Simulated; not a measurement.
For Nb³⁺ in [Kr] 4d2, the spin moment of the 4d shell is fixed at a series of values. Computed with the in-house radial solver: scalar-relativistic Kohn-Sham, PBEsol, spin-polarised, spherical densities, point nucleus. Wanted, and plotted below: the energy and the exchange splitting.

The energy falls with the moment, to −0.867 eV at M = 2 μB, the largest moment run, in line with Hund's first rule (at fractional spins the functional's fractional-spin error adds to the fall). A fit E = −I M²/4 gives an exchange integral I of about 0.87 eV, and the exchange splitting grows nearly in proportion to M, to 1.75 eV (0.88 eV per μB).

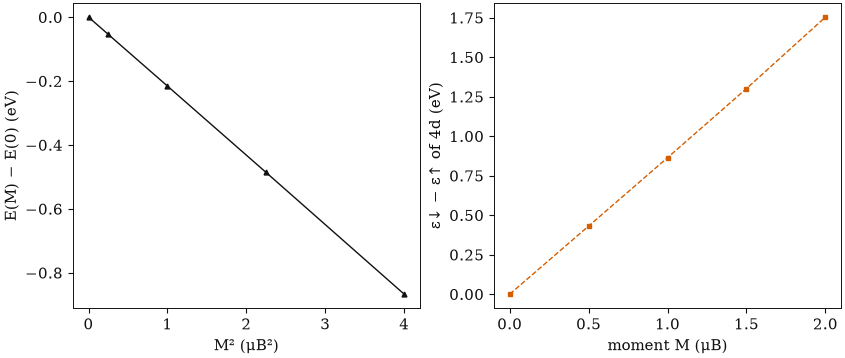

Timing: 5 timed runs behind this took 0.21 s of wall time each, on one thread (processor not recorded).
